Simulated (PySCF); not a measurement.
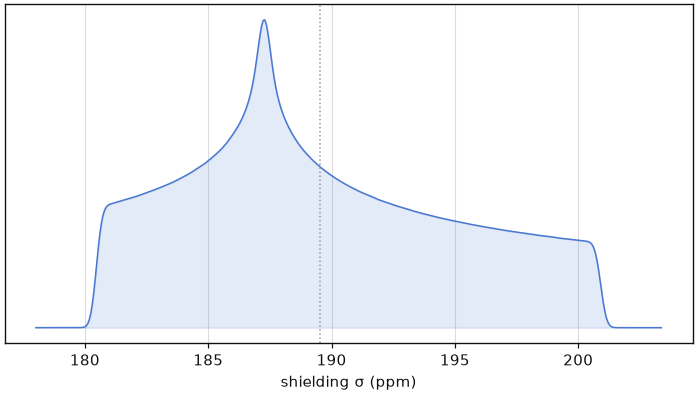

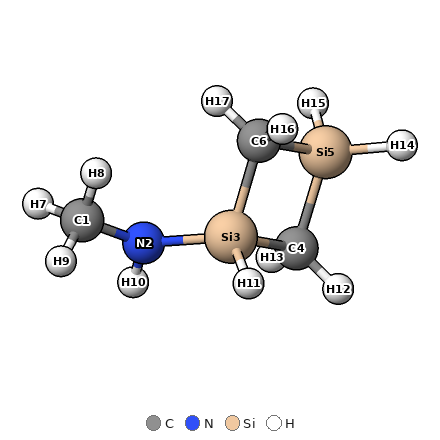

Static powder pattern (¹³C) from GIAO shielding tensors of C₃H₁₁NSi₂, SMILES CN[SiH]1C[SiH2]C1, PBE0/pcSseg-1 (IEF-PCM water), PySCF, at a PBE0-D3(BJ)/def2-SVP geometry (no frequency check); absolute shielding, one fixed geometry of the isolated molecule without any motion, no dipolar terms. The dotted line is the isotropic value; skew is 3(σiso − σ22)/span.

### The pattern belongs to C6. Give the principal values, span and skew.

C6: σ11, σ22, σ33 = 180, 187, 201 ppm, isotropic 190, span 20 ppm, skew 0.33.

Note: one conformer of a flexible molecule.

The PBE0/pcSseg-1 NMR shielding run behind this (17 atoms in its input) took 19 s of wall time on one thread of Arm Neoverse V1, with a peak memory of 0.93 GiB. The host was shared, so the time is rough.
